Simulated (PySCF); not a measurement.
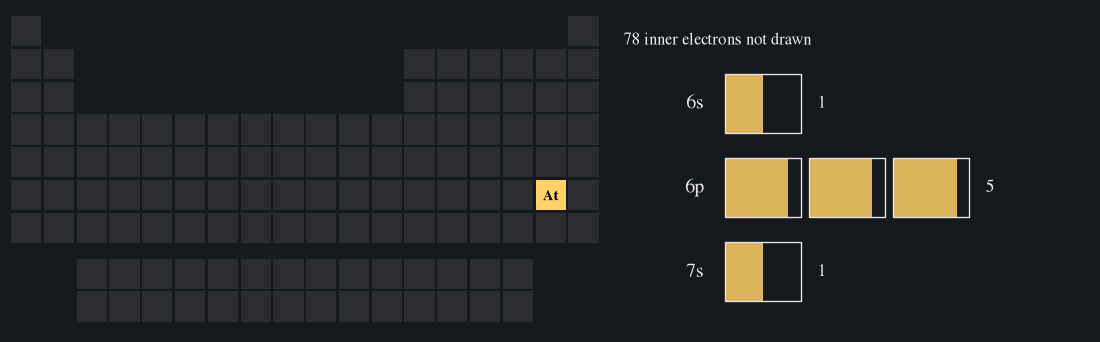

Figure 1. Left, the place of astatine in the periodic table; right, the outer shells of the nominal configuration: a box for each of the 2l + 1 orbitals, shaded by the share of the shell that is filled, with the electron count at the right.

**Atomic calculation for At**

System: At, configuration 1s2 2s2 2p6 3s2 3p6 3d10 4s2 4p6 4d10 4f14 5s2 5p6 5d10 6s1 6p5 7s1, multiplicity 4.
Method: unrestricted HF, def2-TZVPPD with ECP60, scalar-relativistic core potential (PySCF).

## Input file
```python
from pyscf import gto, scf, dft, mp, cc
import basis_set_exchange as bse
txt = bse.get_basis("def2-TZVPPD", elements=["At"], fmt="nwchem", header=False)
cut = txt.index("\nECP")
mol = gto.M(atom="At 0 0 0", charge=0, spin=3, symmetry="D2h",
            basis=gto.basis.parse(txt[:cut]),
            ecp={"At": gto.basis.parse_ecp(txt[cut:])})
mf = scf.UHF(mol)
mf.irrep_nelec = {'Ag': (5, 3), 'B1g': (1, 1), 'B2g': (1, 1), 'B3g': (1, 1), 'B1u': (2, 2), 'B2u': (2, 2), 'B3u': (2, 1)}
mf.kernel()
```

The script is an equivalent of what the driver set up; the driver started from orbitals of its own, so the log can be shorter than this script's would be, and it computed the properties (radii, ⟨L²⟩, response) afterwards. It held the occupations shell by shell, which the script's counts by irreducible representation don't always enforce.

Hardware: 1 thread of Arm Neoverse V2, 23 GiB of memory available, shared host.

The run was one of a batch that the task file lists, launched with:
```bash
OMP_NUM_THREADS=1 python <driver script> TASK.json OUT
```

## Output (extracts)
```
damping factor = 0
level_shift factor = 0
DIIS = <class 'pyscf.scf.diis.CDIIS'>
diis_start_cycle = 1
diis_space = 10
diis_damp = 0
SCF conv_tol = 1e-09
SCF conv_tol_grad = None
number electrons alpha = 14  beta = 11
cycle= 1 E= -260.6228867726  delta_E= -0.00393  |g|= 0.0176  |ddm|= 0.131
cycle= 2 E= -260.62346067025  delta_E= -0.000574  |g|= 0.0079  |ddm|= 0.0685
cycle= 3 E= -260.62374989762  delta_E= -0.000289  |g|= 0.00339  |ddm|= 0.0738
cycle= 4 E= -260.623863331029  delta_E= -0.000113  |g|= 0.00163  |ddm|= 0.0608
cycle= 5 E= -260.623895281164  delta_E= -3.2e-05  |g|= 0.000613  |ddm|= 0.0406
cycle= 6 E= -260.62389882805  delta_E= -3.55e-06  |g|= 0.000113  |ddm|= 0.0172
cycle= 7 E= -260.623898866178  delta_E= -3.81e-08  |g|= 1.74e-05  |ddm|= 0.00161
cycle= 8 E= -260.623898866576  delta_E= -3.98e-10  |g|= 2.82e-06  |ddm|= 6.79e-05
converged SCF energy = -260.623898866576  <S^2> = 3.7648368  2S+1 = 4.0074115
```

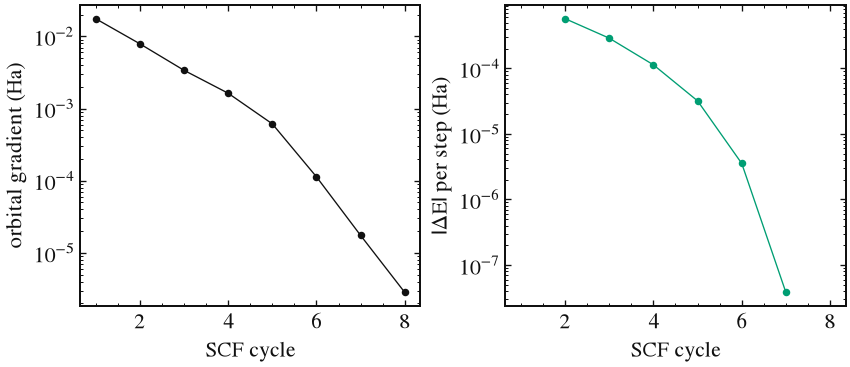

Figure 2. Convergence: orbital gradient and change of the energy from step to step (the smallest changes aren't drawn) against the SCF cycle. The residual falls at every step. It goes from 0.018 to 2.8×10⁻⁶ in 8 steps.

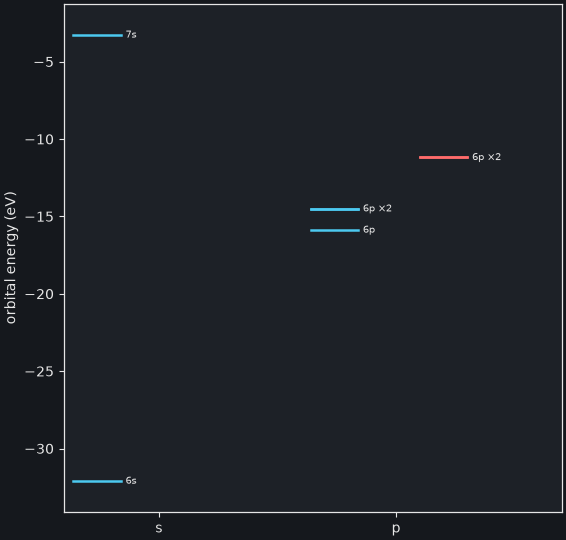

Figure 3. Orbital energies of the mean field, from the top down to −32.1 eV, by angular momentum, α spin at the left of each column and β at the right; ×n counts the orbitals under one label. Empty levels that the record names by l alone aren't drawn. The highest filled orbital is 7s α at −3.27 eV, the lowest empty one s β at −16.8 eV.

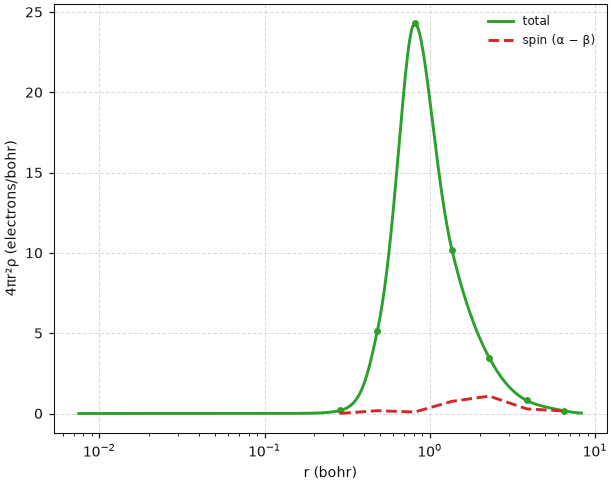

Figure 4. Spherically averaged radial density 4πr²ρ of the mean field (valence electrons alone, under a core potential) and its spin part; markers are the stored points, which are sparse, and the line is a monotone interpolation between them. The largest stored value is 24.3 electrons/bohr at r = 0.81 bohr. Root-mean-square radii of the shells: 5s 0.852, 5p 0.959, 5d 1.19, 6s 2.07, 6p 2.67, 7s 5.33 bohr.

## Results in brief

- outcome: converged
- total energy (valence electrons, under a core potential): −260.623899 hartree
- ⟨S²⟩: 3.765
- ⟨L²⟩: 2.17
- SCF iterations: 8

## Notes

The driver held the occupations shell by shell, and empty s levels lie below the filled 6p. This is not the ground configuration of the species.

Time and hardware: the PySCF run behind this needed 0.29 s (wall time) on one thread of Arm Neoverse V2. The machine was shared with other jobs. Work shared with other runs, such as the integrals, isn't counted.
